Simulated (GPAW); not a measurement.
# Eigenchannels: Mo chain with two Au atoms in line

The transmission of a Mo chain with two Au atoms in line is taken apart here into eigenchannels, independent ways through the junction (PBE in GPAW, DZP basis). They are numbered by size at each energy, so that one number can stand for different waves at different energies. The atoms stand where they were built, without relaxation. Spin–orbit coupling is left out. Both spins are treated alike.

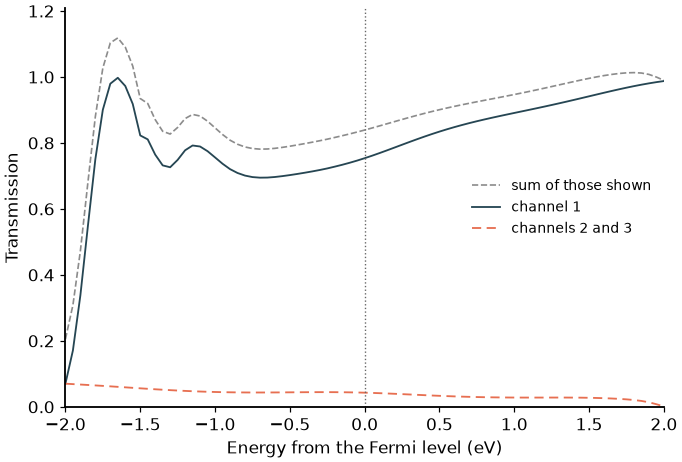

At the Fermi level channel 1, channel 2 and channel 3 pass 0.75, 0.04 and 0.04 of an electron wave for each spin; at low temperature one of them carries about 90 % of the current. The leads are straight, evenly spaced chains, which a free chain of such atoms needn't be.

Unless a measurement is named, the values are calculated.

The run (GPAW, transmission, PBE, LCAO, Mo7Au, 16 atoms, k-mesh 1×1×2, basis dzp, transverse mesh 1×1) took 3.2 min on 1 thread of Arm Neoverse V2, shared host.
